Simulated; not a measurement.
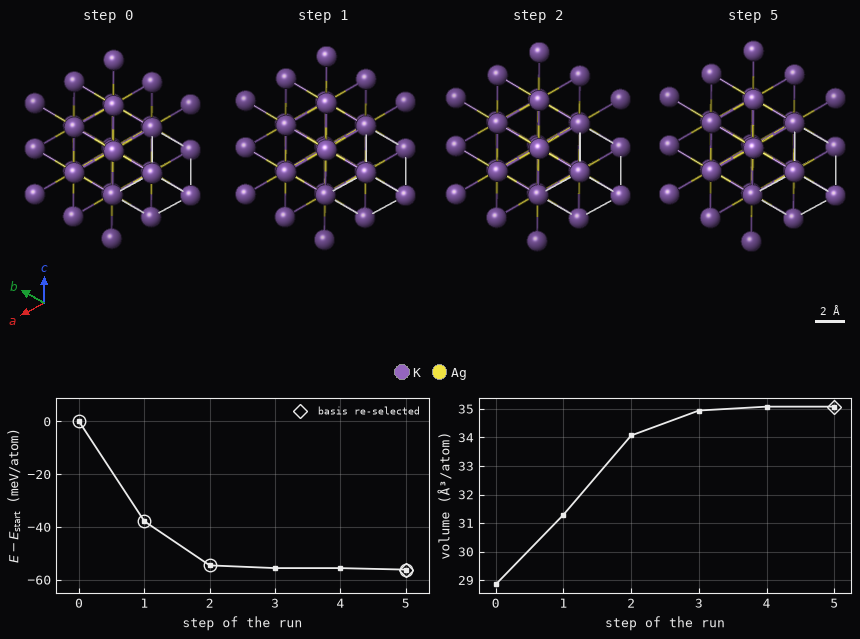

Frames of a relaxation of crystalline KAg (built on the caesium chloride_221 type), marked on the history of the run. The picture is a ball-and-stick view of the cell of the calculation, repeated 2 × 2 × 2 with one cell outlined, seen from a free direction.

Case: caesium chloride type (Pm-3m, No. 221).

Method: DFT PBE, scalar-relativistic, plane waves, PAW.

Input file:
```yaml
crystal:
  lattice:
    - [3.864212267, 0.0, 0.0]
    - [0.0, 3.864212267, 0.0]
    - [0.0, 0.0, 3.864212267]
  atoms:
    - { symbol: K, position: [0.0, 0.0, 0.0] }
    - { symbol: Ag, position: [0.5, 0.5, 0.5] }
basis:
  ecutwfc: 420
kpoints:
  mp_grid: { grid: [14, 14, 14] }
hamiltonian:
  xc: pbe
scf:
  occupations: { method: gaussian, width: 0.1 }
output:
  forces: true
  stress: true
  eigenvalues: true
relax:
  adjacent_minimum: "off"
  f_tol: 0.01
  max_steps: 80
  cell: { stress_tol: 0.05 }
```

Run as
```bash
dft run input.yaml --threads 1 --pin off --max-ram 2560MiB --backend cpu --events-out ev --progress --plain --runs-dir out
```

Question: Describe the path.

Answer: The energy falls by 56.1 meV per atom in 4 accepted moves (5 points after the start). All forces vanish by symmetry, so only the cell relaxes. Pressure: 3.44 GPa at the start and 0.02 GPa at the end. At 1 point the geometry stayed and the basis and grid were re-selected for the new cell (energy shift of 0.6 meV per atom at most each time). No atom moves by more than 0.005 Å relative to the cell. Cell: a = b = c 3.864 → 4.124 Å (+6.7 %). Volume +21.6 %. Some distances before and after: K1–Ag2 3.347 → 3.572 Å. The space group stays Pm-3m (No. 221). The run took 20 s on 1 thread of Intel(R) Xeon(R) 6975P-C (Granite Rapids), on a shared host, peak memory 0.47 GiB. Energy changes below include the shifts from bases selected anew. From step 0 to 1: volume +8.5 %, energy −37.8 meV per atom. From step 1 to 2: volume +8.9 %, energy −16.7 meV per atom. From step 2 to 5: volume +3.0 %, energy −1.6 meV per atom.

| step | E − E(0), meV/atom | pressure, GPa | volume, Å³/atom | note |
| --- | --- | --- | --- | --- |
| 0 | 0.00 | 3.44 | 28.850 |  |
| 1 | -37.81 | 1.69 | 31.291 |  |
| 2 | -54.52 | 0.37 | 34.068 |  |
| 3 | -55.55 | 0.05 | 34.942 |  |
| 4 | -55.56 | 0.00 | 35.078 |  |
| 5 | -56.13 | 0.02 | 35.078 | same geometry, new basis |
